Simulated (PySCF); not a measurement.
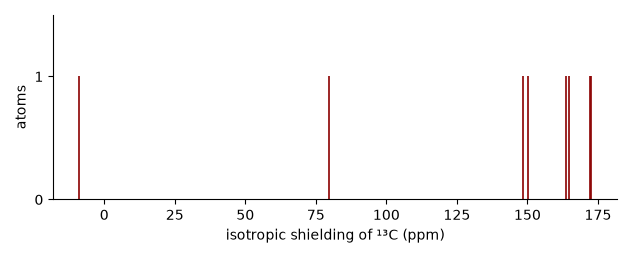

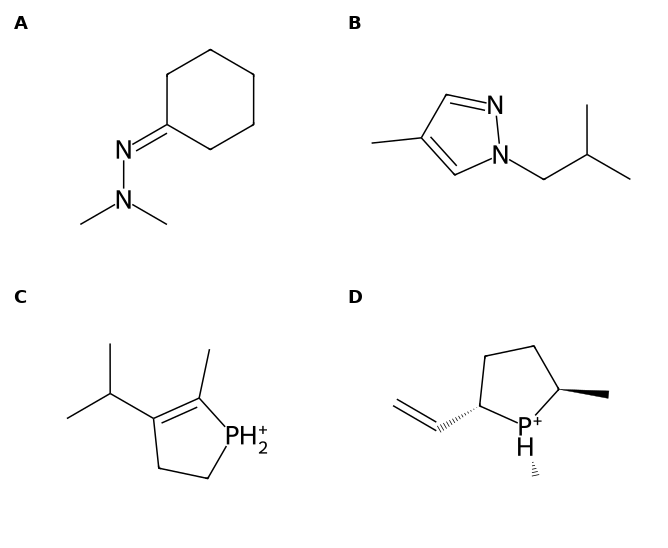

The sticks are computed shieldings of one of the molecules, for one fixed geometry (GFN2-xTB) with near-equal lines merged to their mean. Low shielding means a high chemical shift. Method: GIAO PBE0/pcSseg-1 NMR shielding, non-relativistic, gas phase (PySCF 2.14.0).

Match the spectrum to a structure.

Answer. C, `CC1=C(C(C)C)CC[PH2+]1`. Its 8 C atoms give lines at −9.0, 79.8, 148.3, 150.3, 163.5, 164.6, 172.0, 172.7 ppm.

The geometry is semi-empirical. Around P such bond lengths and angles can be off by a tenth of an ångström or more and by several degrees, and values that hang on the shape move with them.

Cost: 4 timed runs behind this (PBE0/pcSseg-1 NMR shielding; inputs of 24 to 26 atoms) needed 2.6 to 3.1 min of wall time each, on one thread (processor not recorded).
